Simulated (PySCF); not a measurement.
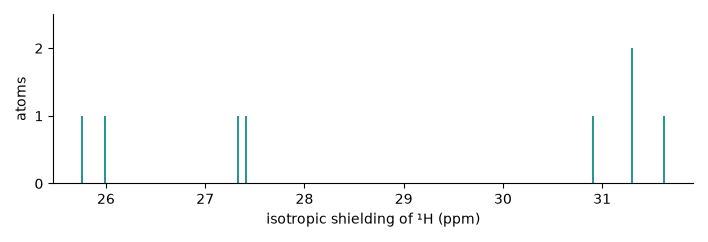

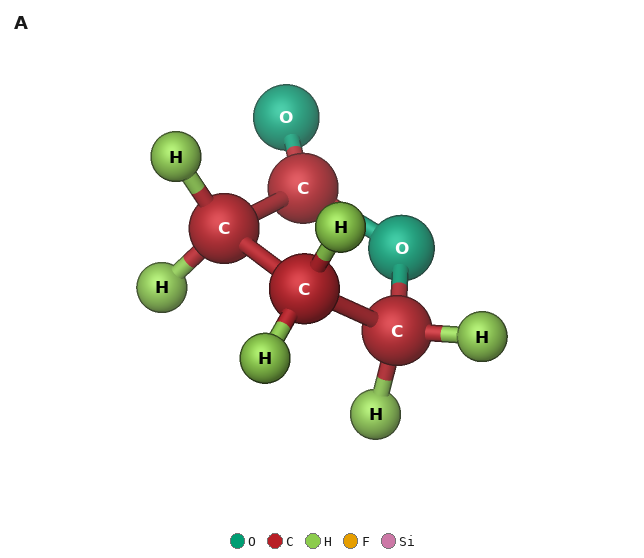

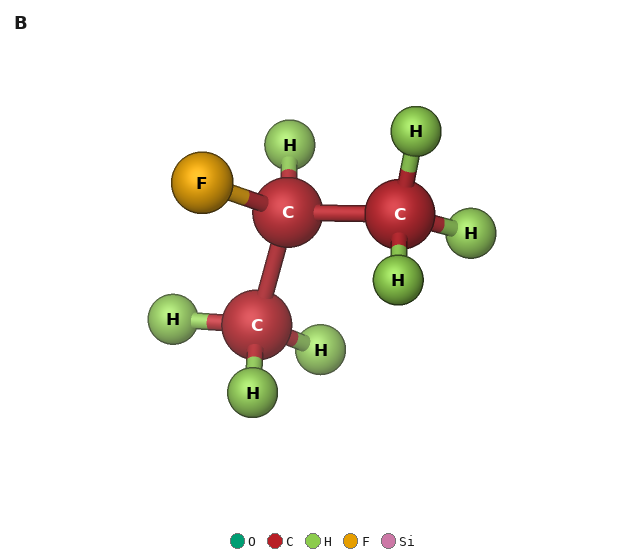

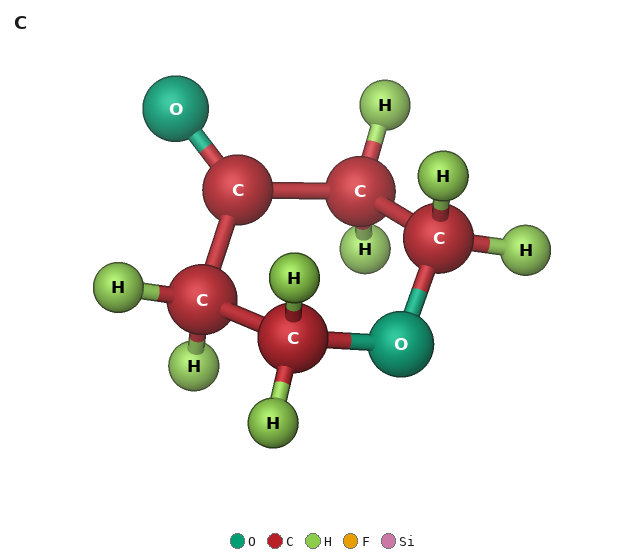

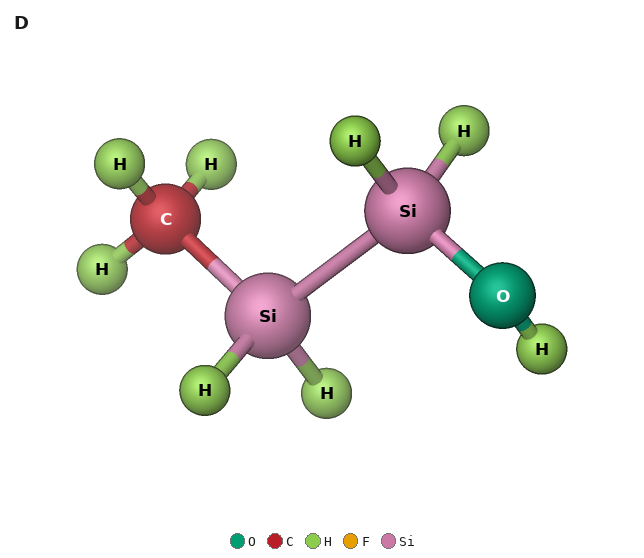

The sticks are computed shieldings of one of the molecules, for one fixed geometry (PBE0-D3(BJ)/def2-SVP) with near-equal lines merged to their mean. Low shielding means a high chemical shift. Method: GIAO PBE0/cc-pVTZ NMR shielding, non-relativistic, gas phase (PySCF 2.14.0).

**Which molecule gives this pattern?**

D, `C[SiH2][SiH2]O`. Its 8 H atoms give lines at 25.76, 25.99, 27.33, 27.41, 30.91, 31.30 (2 atoms), 31.62 ppm.

Cost: 4 timed runs behind this (PBE0/cc-pVTZ NMR shielding; inputs of 11 to 15 atoms) took 20 to 53 s of wall time each, on one thread (processor not recorded).
